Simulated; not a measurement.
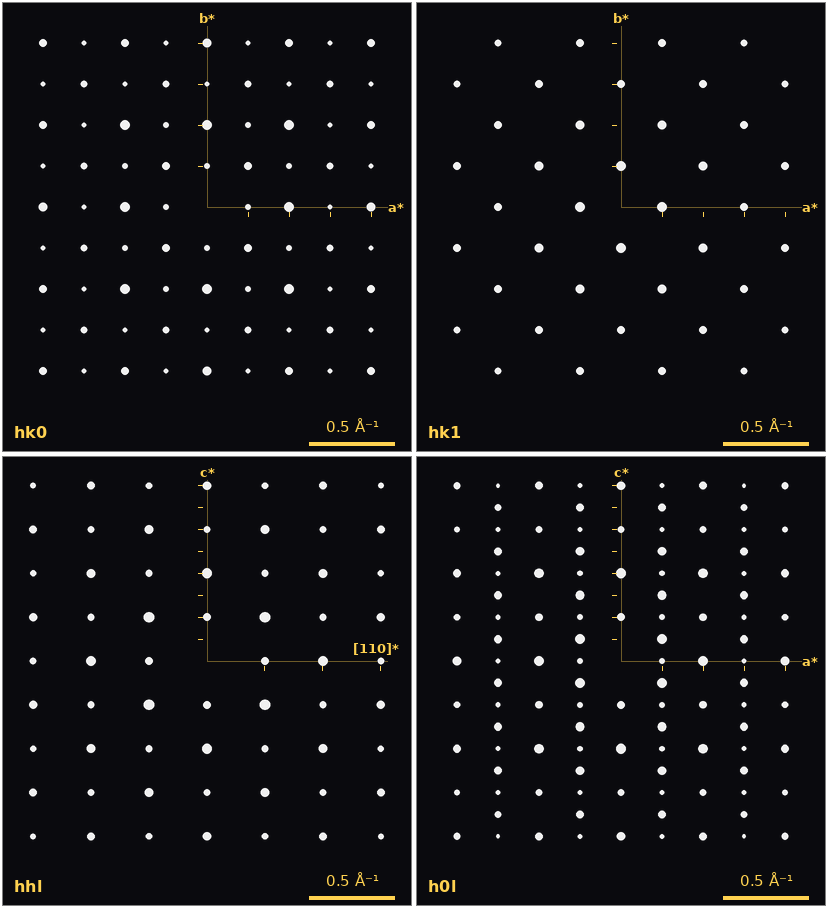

Four undistorted layers of reciprocal space, calculated for a single crystal (X-rays, kinematic |F|², B = 0.5 Å²). Tick marks count the reciprocal lattice steps of the conventional cell along each axis.

What cell do the layers give?

a* = 0.244, b* = 0.244, c* = 0.130 Å⁻¹; the cell is tetragonal with a = 4.10 Å, c = 7.67 Å.

Which reflection conditions do the layers show?

Reflections are present only under these conditions. hkl: no condition; hk0: no condition; h0l: no condition; hhl: l = 2n; h00: no condition; 00l: l = 2n. The lattice is primitive (P). Further gaps, such as 0 2 1, 2 0 1, 2 0 3, come from atoms on special positions, not from the group's general conditions.

Which space groups fit?

The intensities have Laue symmetry 4/mmm (the hk0 layer shows 4mm, hk1 shows 4mm). With these conditions the candidates are P4_2mc (No. 105), P-42c (No. 112), P4_2/mmc (No. 131). Diffraction geometry alone does not choose among them; the structure has P4_2/mmc. The compound is CmAs. Structure: the input geometry of an electronic-structure calculation (not necessarily at equilibrium); the starting structure was generated, so it need not be a known form of this composition.

Timing: the calculation behind this (4 atoms in its input, 2 SCF iterations) was stopped at its time limit after 47 s of wall time on 4 threads (processor not recorded). The program was a development build.
